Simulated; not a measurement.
# CH3BFSi: geometry relaxation

System: CH3BFSi, multiplicity 2.
Method: UKS BHLYP/6-31G*.

It belongs to a series of runs on one base structure; here: end point A relaxed.

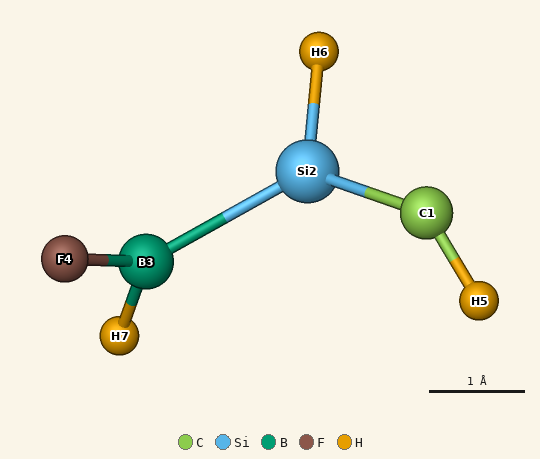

**Figure 1.** The starting structure (ball-and-stick view, seen at a tilt; atoms are numbered from 1 in the order of the input).

**Input file**
```yaml
crystal:
  periodic: [false, false, false]
  atoms:
    - { symbol: C, position_ang: [-0.19105, 1.13586, -1.5677] }
    - { symbol: Si, position_ang: [-0.29835, 0.68713, 0.12356] }
    - { symbol: B, position_ang: [0.3961, -0.99295, 0.83478] }
    - { symbol: F, position_ang: [1.69878, -1.22286, 0.81305] }
    - { symbol: H, position_ang: [-0.61564, 0.64019, -2.42766] }
    - { symbol: H, position_ang: [-0.73801, 1.69165, 1.10623] }
    - { symbol: H, position_ang: [-0.25182, -1.93902, 1.11773] }
magnetization:
  spin_polarized: true
  initial_magnetization: 1
basis:
  gaussian: { orbitals: "6-31G*" }
hamiltonian:
  xc: bhlyp
relax:
  f_tol: 0.015
  max_steps: 40
```

Run on 1 CPU thread, shared host.

Command:
```bash
dft run input.yaml --threads 1 --pin off --max-ram 2048MiB --backend cpu --events-out ev --progress --plain --runs-dir out
```

**The program's output**
```
Error: YAML parse error: error: line 17 column 7: hamiltonian.xc: unknown variant `bhlyp`, expected one of `lda`, `lda-pw`, `pw92`, `pbe`, `pbesol`, `rpbe`, `revpbe`, `blyp`, `pbe0`, `revpbe0`, `b3lyp`, `b3lyp5`, `hse06`, `wpbeh`, `hiss`, `lc_wpbe`, `cam_b3lyp`, `hf`, `r2scan`, `r2scanh`, `r2scan0`, `r2scan50`
  --> <input>:17:7
   |
15 |   gaussian: { orbitals: "6-31G*" }
16 | hamiltonian:
17 |   xc: bhlyp
   |       ^ hamiltonian.xc: unknown variant `bhlyp`, expected one of `lda`, `lda-pw`, `pw92`, `pbe`, `pbesol`, `rpbe`, `revpbe`, `blyp`, `pbe0`, `revpbe0`, `b3lyp`, `b3lyp5`, `hse06`, `wpbeh`, `hiss`, `lc_wpbe`, `cam_b3lyp`, `hf`, `r2scan`, `r2scanh`, `r2scan0`, `r2scan50`
18 | relax:
19 |   f_tol: 0.015
   |
```

**Outcome**

| quantity | value |
| --- | --- |
| outcome | refused by the program |

**What went wrong**

The program refused the input: “YAML parse error: error: line 17 column 7: hamiltonian.xc: unknown variant `bhlyp`, expected one of `lda`, `lda-pw`, `pw92`, `pbe`, `pbesol`, `rpbe`, `revpbe`, `blyp`, `pbe0`, `revpbe0`, `b3lyp`, `b3lyp5`, `hse06`, `wpbeh`, `hiss`, `lc_wpbe`, `cam_b3lyp`, `hf`, `r2scan`, `r2scanh`, `r2scan0`, `r2scan50` --> …”

Timing: the BHLYP/6-31G* relaxation behind this (7 atoms in its input) lasted 0.52 s of wall time on one thread (processor not recorded). The program was a development build.
